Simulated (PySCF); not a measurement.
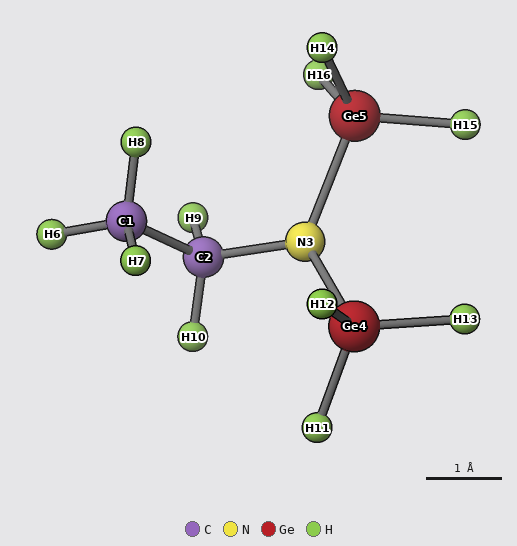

Figure 1. The structure as given in the input (ball-and-stick view, seen at a tilt; atoms are numbered from 1 in the order of the input). Sticks mark near contacts. Bond lengths as drawn: C–C 1.52 Å, C–H 1.09 to 1.10 Å, C–N 1.45 Å, Ge–H 1.49 to 1.51 Å and Ge–N 1.82 Å.

# Excited-state calculation, with input and output: C$_{2}$H$_{11}$Ge$_{2}$N

The run: excited-state calculation of C$_{2}$H$_{11}$Ge$_{2}$N, SMILES CC[N]([GeH3])[GeH3]. Method and program: TDDFT PBE0/def2-SVPD, vertical, gas phase, core orbitals frozen in the response (PySCF 2.14.0).

The geometry comes from this level: GFN2-xTB.

Input:
```
{"job": {"kind": "uv", "xc": "PBE0", "basis": "def2-SVPD", "nstates": 6, "ntriplets": 2}, "charge": 0, "multiplicity": 1}
C     -1.804784    -0.217481     0.748982
C     -1.010440     0.161387    -0.494345
N      0.426971     0.153048    -0.287858
Ge     1.258091    -1.469753    -0.225585
Ge     1.152799     1.558470     0.620942
H     -2.872279    -0.194498     0.541937
H     -1.527535    -1.220413     1.075648
H     -1.585306     0.482802     1.555482
H     -1.307487     1.166129    -0.820383
H     -1.247162    -0.541012    -1.303255
H      0.620811    -2.299257    -1.300218
H      1.128020    -2.197048     1.090492
H      2.707374    -1.218253    -0.485328
H      0.990121     1.493212     2.119576
H      2.613192     1.569597     0.307458
H      0.450014     2.782014     0.112528
```

The first line tells a small driver script what to run in PySCF; the rest is the geometry in Å.

Hardware: 1 CPU thread, shared host.

Command:
```bash
OMP_NUM_THREADS=1 python <driver script> task.json out
```

Log:
```
coarse grid: 57504 points
cycle   1  E = -4290.2091491881  dE = -9.227e-01  |g| = 6.416e-01  |ddm| = 5.026e+00
cycle   2  E = -4290.1365560677  dE =  7.259e-02  |g| = 8.715e-01  |ddm| = 1.788e+00
cycle   3  E = -4290.2655959625  dE = -1.290e-01  |g| = 1.610e-01  |ddm| = 1.207e+00
cycle   4  E = -4290.2711918553  dE = -5.596e-03  |g| = 2.053e-02  |ddm| = 2.051e-01
cycle   5  E = -4290.2712673125  dE = -7.546e-05  |g| = 5.531e-03  |ddm| = 3.903e-02
cycle   6  E = -4290.2712747103  dE = -7.398e-06  |g| = 1.676e-03  |ddm| = 1.200e-02
final grid: 118576 points
cycle   7  E = -4290.2712652332  dE =  8.798e-08  |g| = 1.982e-03  |ddm| = 1.059e-02
cycle   8  E = -4290.2712647504  dE =  4.828e-07  |g| = 2.409e-03  |ddm| = 5.029e-03
cycle   9  E = -4290.2712662073  dE = -1.457e-06  |g| = 1.208e-04  |ddm| = 2.789e-03
cycle  10  E = -4290.2712662102  dE = -2.881e-09  |g| = 2.764e-05  |ddm| = 1.793e-04
cycle  11  E = -4290.2712662103  dE = -1.564e-10  |g| = 7.838e-06  |ddm| = 4.527e-05
```

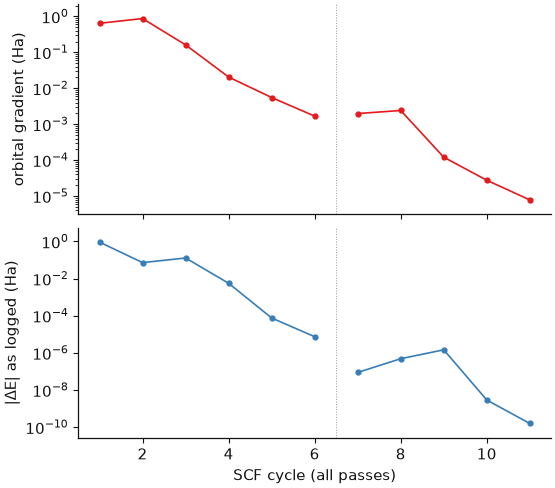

Figure 2. Convergence of the self-consistent field: orbital gradient and size of the energy change against the SCF cycle. The dotted line marks the change from a coarse to the final integration grid. The first 6 cycles use a coarse grid, the final grid takes over at cycle 7, and the field converges after 11 cycles in all.

```
converged SCF energy = -4290.2712662103

Static polarisability (au): isotropic 91.931, principal 81.477 95.820 98.496

Singlet excitations
state   eV       nm        f      main configurations
  1   5.4592    227.1   0.00126   H->L 0.93
  2   5.9100    209.8   0.02740   H->L+1 0.93
  3   6.1622    201.2   0.00226   H->L+2 0.97
  4   6.4193    193.1   0.01617   H->L+3 0.95
  5   6.7942    182.5   0.00439   H->L+5 0.87, H->L+4 0.08
  6   6.8802    180.2   0.00229   H->L+4 0.86, H->L+5 0.08

Triplet excitations (Tamm-Dancoff, eV): 5.0947 5.7194
```

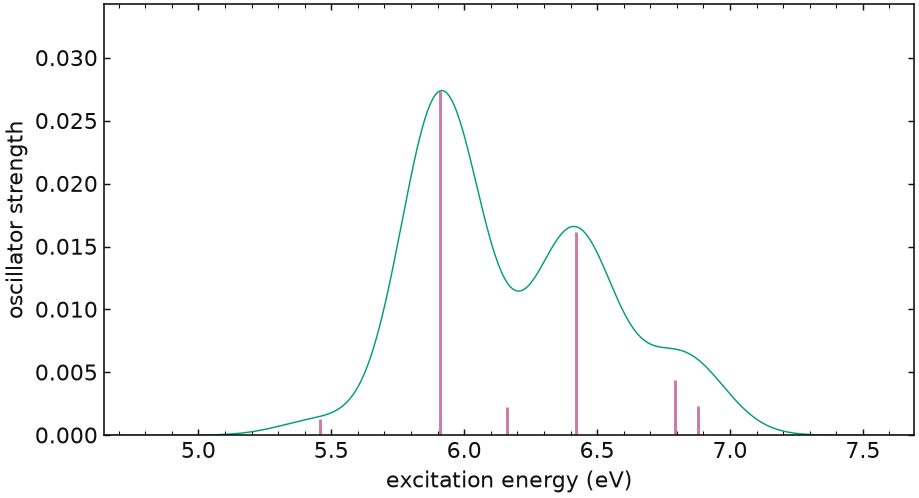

Figure 3. Computed excitations as sticks (degenerate states added up, dark ones marked on the axis), with a Gaussian envelope of 0.35 eV full width at half maximum, scaled to the tallest. Of the 6 states the lowest lies at 5.46 eV (f = 0.001); the strongest line is at 5.91 eV, or 210 nm (f = 0.027).

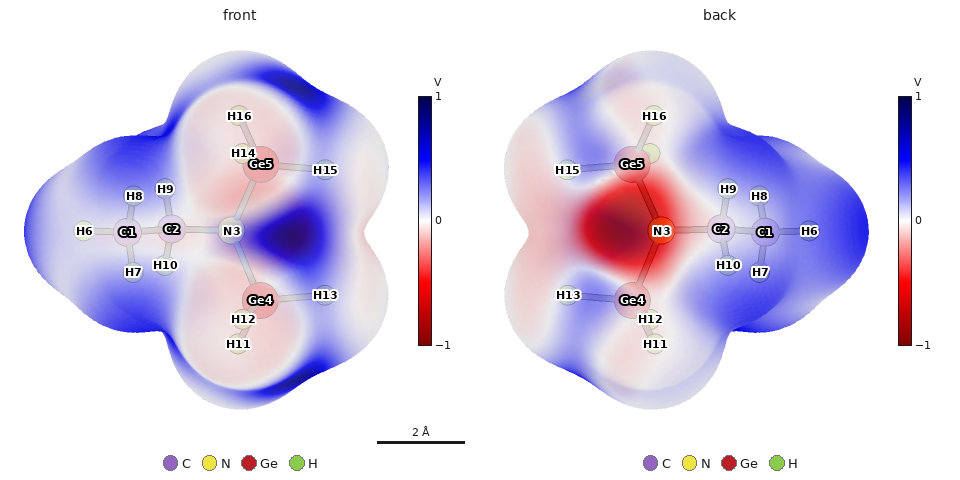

Figure 4. The electrostatic potential painted on the density surface at 0.001 e/bohr³, seen face on and from behind; the colour scale runs from red (negative) to blue (positive). Its dipole moment is 0.58 D.

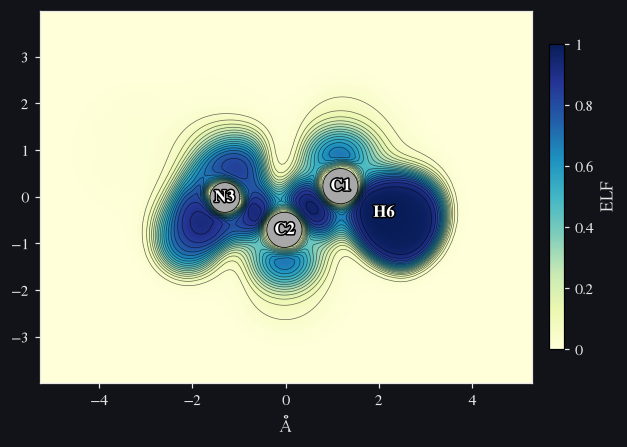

Figure 5. Electron localisation function on the plane of atoms C2, C1 and H6. Grey discs, where drawn, cover atomic cores. Atoms in the plane: C, N and H. C–N (1.45 Å): the ELF peaks at about 0.90 between the atoms (a shared electron pair). C–H (1.09 Å): the ELF climbs to about 1 towards the hydrogen, as it does in any bond to H (a covalent bond by its length).

Summary:

- outcome: converged
- total energy: −4290.271266 hartree
- HOMO: −6.57 eV
- LUMO: 0.19 eV
- dipole moment: 0.58 D
- mean polarisability: 91.93 a.u.
- lowest singlet excitation: 5.46 eV
- wall time: 58 s
- peak memory: 0.98 GiB

Remarks:

Spin–orbit coupling is left out, which matters for the heavy atoms.

Hardware: one thread of Arm Neoverse V2. The machine was shared with other jobs.
